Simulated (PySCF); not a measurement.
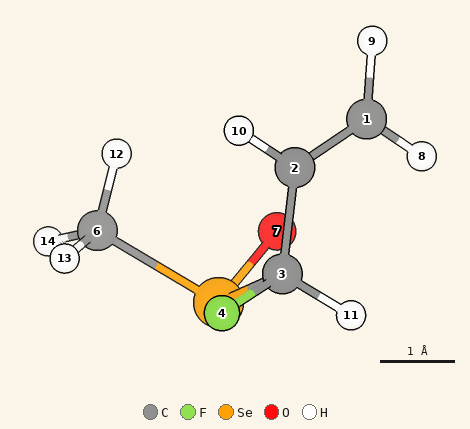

Figure 1. The structure (ball-and-stick view, seen at a tilt; atoms are numbered from 1 in the order of the input).

C₄H₇FOSe: excited-state calculation

System: C₄H₇FOSe, SMILES C=C[C@@H](F)[Se@@](C)=O.
Method: TDDFT CAM-B3LYP/def2-SVPD, vertical, gas phase, core orbitals frozen in the response (PySCF 2.14.0).

The geometry comes from this level: GFN2-xTB.

What the program printed
```
coarse grid: 55840 points
cycle   1  E = -2732.3934532594  dE =  1.851e-01  |g| = 1.054e+00  |ddm| = 5.605e+00
cycle   2  E = -2731.4013711898  dE =  9.921e-01  |g| = 2.407e+00  |ddm| = 3.633e+00
cycle   3  E = -2732.6122506968  dE = -1.211e+00  |g| = 2.448e-01  |ddm| = 2.635e+00
cycle   4  E = -2732.6207373215  dE = -8.487e-03  |g| = 1.448e-01  |ddm| = 4.003e-01
cycle   5  E = -2732.6243434886  dE = -3.606e-03  |g| = 2.018e-02  |ddm| = 1.437e-01
cycle   6  E = -2732.6244356912  dE = -9.220e-05  |g| = 7.376e-03  |ddm| = 4.304e-02
cycle   7  E = -2732.6244498545  dE = -1.416e-05  |g| = 1.846e-03  |ddm| = 1.402e-02
cycle   8  E = -2732.6244512138  dE = -1.359e-06  |g| = 6.621e-04  |ddm| = 6.373e-03
final grid: 118328 points
cycle   9  E = -2732.6243640791  dE = -1.343e-07  |g| = 7.768e-04  |ddm| = 7.186e-03
cycle  10  E = -2732.6243639214  dE =  1.576e-07  |g| = 1.182e-03  |ddm| = 2.785e-03
cycle  11  E = -2732.6243642361  dE = -3.147e-07  |g| = 1.658e-04  |ddm| = 1.494e-03
cycle  12  E = -2732.6243642422  dE = -6.050e-09  |g| = 4.244e-05  |ddm| = 2.295e-04
cycle  13  E = -2732.6243642432  dE = -1.003e-09  |g| = 2.053e-05  |ddm| = 1.657e-04
cycle  14  E = -2732.6243642433  dE = -1.492e-10  |g| = 2.965e-06  |ddm| = 5.227e-05
```

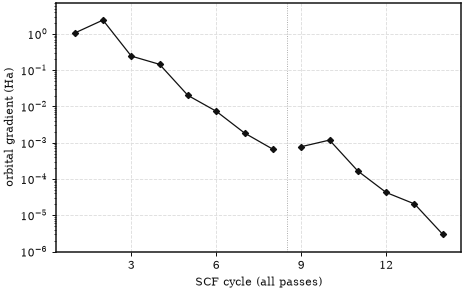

Figure 2. Convergence of the self-consistent field: orbital gradient against the SCF cycle. The dotted line marks the change from a coarse to the final integration grid. The first 8 cycles use a coarse grid, the final grid takes over at cycle 9, and the field converges after 14 cycles in all.

```
converged SCF energy = -2732.6243642433

Static polarisability (au): isotropic 82.502, principal 72.174 79.451 95.882

Singlet excitations
state   eV       nm        f      main configurations
  1   5.0307    246.5   0.05598   H->L 0.76, H-1->L 0.13
  2   5.5350    224.0   0.01123   H->L+1 0.66
  3   5.6596    219.1   0.10261   H-1->L 0.60, H->L 0.11
  4   6.1584    201.3   0.06066   H->L+2 0.66, H->L+1 0.11
  5   6.3507    195.2   0.06723   H-1->L+1 0.43, H-1->L+2 0.11, H-1->L 0.09
  6   6.7406    183.9   0.12608   H-2->L 0.49, H->L+3 0.28
  7   6.8945    179.8   0.10630   H->L+3 0.42, H-2->L 0.33
  8   6.9389    178.7   0.02600   H-1->L+2 0.46, H-1->L+1 0.22, H->L+3 0.13

Triplet excitations (Tamm-Dancoff, eV): 3.9522 4.4570 4.9056
```

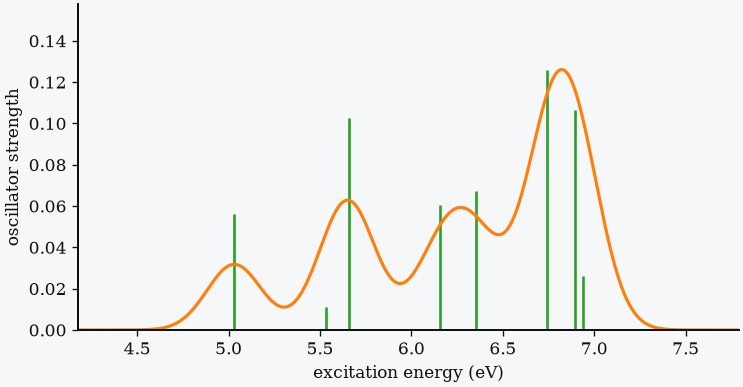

Figure 3. Computed excitations as sticks (degenerate states added up, dark ones marked on the axis), with a Gaussian envelope of 0.35 eV full width at half maximum, scaled to the tallest. Of the 8 states the lowest lies at 5.03 eV (f = 0.056); the strongest line is at 6.74 eV, or 184 nm (f = 0.126).

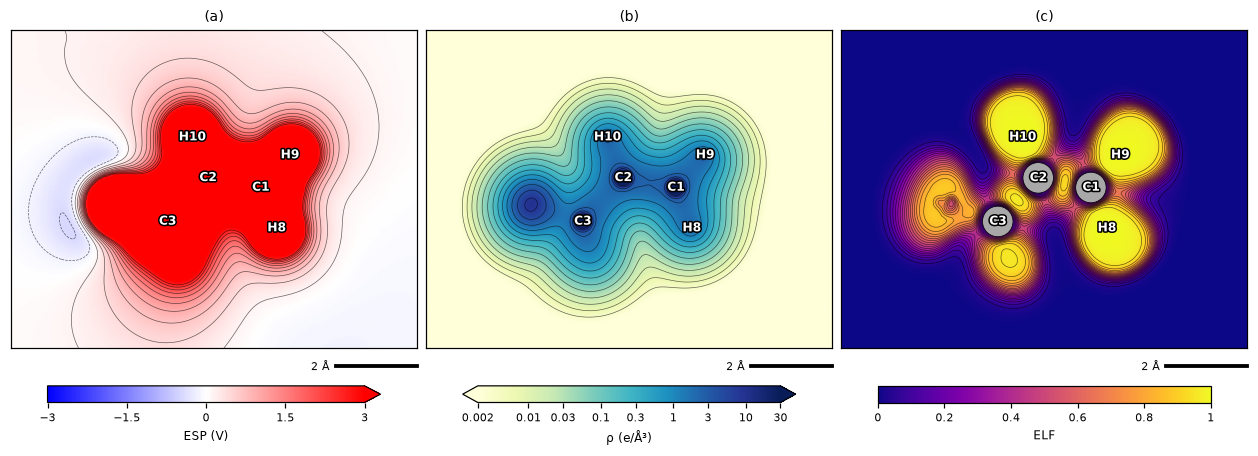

Figure 4. (a) electrostatic potential; (b) total electron density; (c) ELF on the plane of atoms C2, C1 and H8. Grey discs, where drawn, cover atomic cores. The section cuts through C and H sites. C–C (1.32 Å): ρ at the midpoint is about 2.3 e/Å³; the ELF peaks at about 0.95 between the atoms (a multiple bond by its length, whose ELF region spreads away from the axis). C–C (1.47 Å): ρ at the midpoint is about 1.9 e/Å³; the ELF peaks at about 0.95 between the atoms, which marks localised, shared-pair bonding.

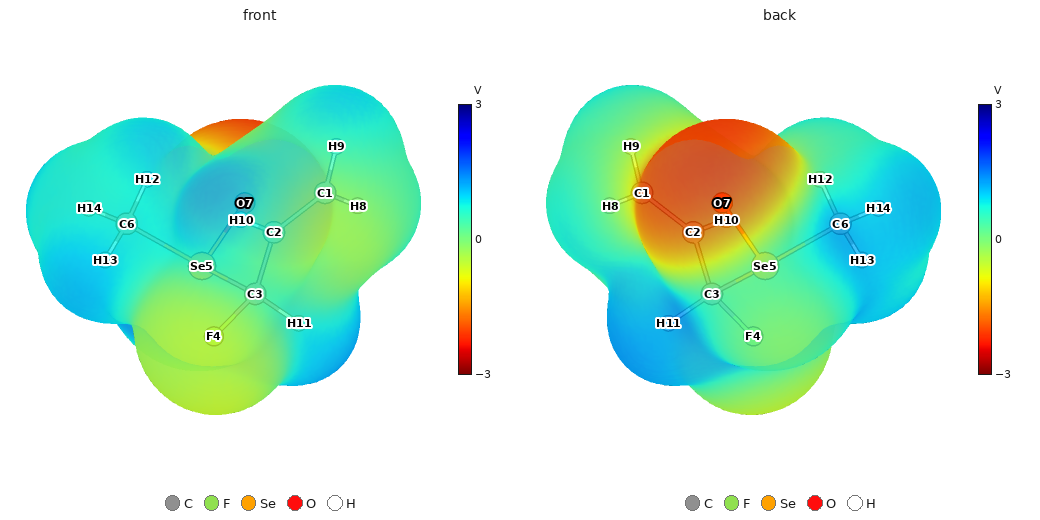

Figure 5. The electrostatic potential painted on the density surface at 0.002 e/bohr³, seen at a tilt and from behind; the colour scale runs from red (negative) to blue (positive).

This output came from the following input.

The input
```
{"job": {"kind": "uv", "xc": "CAM-B3LYP", "basis": "def2-SVPD", "nstates": 8, "ntriplets": 3}, "charge": 0, "multiplicity": 1}
C      1.998357     0.711111     0.587176
C      1.109036    -0.203689     0.941863
C      0.495725    -1.126056    -0.027825
F     -0.109118    -2.196702     0.562708
Se    -0.980249    -0.119619    -1.064932
C     -2.080224     0.247947     0.522120
O     -0.286155     1.283158    -1.381754
H      2.356652     0.784528    -0.424860
H      2.393779     1.414968     1.297897
H      0.737607    -0.279826     1.954897
H      1.185260    -1.496337    -0.795058
H     -1.517016     0.933805     1.151627
H     -2.308373    -0.680988     1.034304
H     -2.995959     0.727224     0.179721
```

The first line tells a small driver script what to run in PySCF; the rest is the geometry in Å.

Launched with:
```bash
OMP_NUM_THREADS=1 python <driver script> task.json out
```

Results in brief

```csv
quantity,value
outcome,converged
total energy,−2732.624364 hartree
HOMO,−8.23 eV
LUMO,0.05 eV
dipole moment,2.29 D
mean polarisability,82.50 a.u.
lowest singlet excitation,5.03 eV
hardware,"1 CPU thread, shared host"
wall time,2 min
peak memory,1.1 GiB
```

Remarks

Spin–orbit coupling is left out, which matters for the heavy atoms.

Hardware used: one thread of Arm Neoverse N1. The machine was shared with other jobs.
